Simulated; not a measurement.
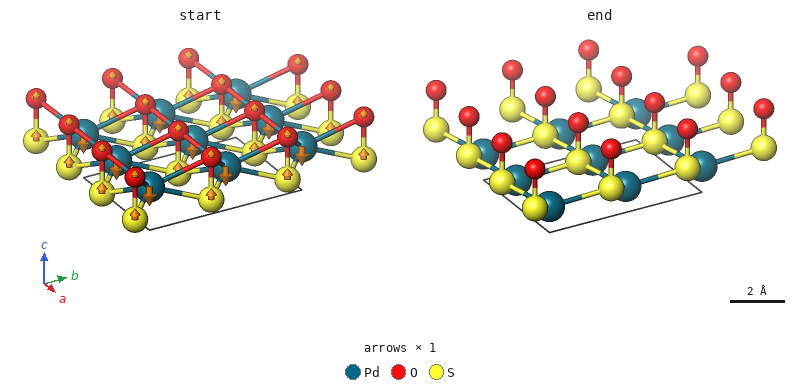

The structure of a slab of composition PdSO before (left) and after (right) a relaxation, at one scale. The orange arrows give the displacements, at their true length.

Style: ball-and-stick. Shown: the 2 × 2 repeat of the cell, outlined in the plane, without the vacuum, slightly off an axis.

Case: biaxial strain +0.070, atoms relaxed.

Method: DFT PBE+D3(BJ), scalar-relativistic, plane waves, PAW. Settings: plane-wave cutoff 420 eV; k-point mesh 12 × 12 × 1; occupations gaussian; smearing width 0.1 eV; no spin polarisation; atoms relaxed in a fixed cell; force threshold 0.01 eV/Å; at most 40 steps.

Question: Describe what moved and what it gained.

Answer: Over 9 accepted moves (10 points after the start) the energy falls by 0.383 eV per cell of the calculation. Largest force component: 1.2 eV/Å at the start, 0.0059 eV/Å at the end. 1 step only repeated the SCF at the same geometry. The largest move relative to the layer's centre is that of the Pd atom, 0.75 Å along the normal (−c). By element the largest moves are Pd 0.75 Å, S 0.44 Å, O 0.32 Å. The cell stays as it was. Among the contacts that change: O–Pd 2.593 → 3.149 Å, O–S 1.623 → 1.503 Å, Pd–S 2.496 → 2.464 Å. Bond angles that change, for instance: Pd–S–O 74.7° → 102.4°, S–Pd–S 113.3° → 115.5°, Pd–S–Pd 113.3° → 115.5°.

Timing: the PBE+D3(BJ) relaxation behind this (3 atoms in its input) took 1.8 min on one thread (processor not recorded). The program was a development build.
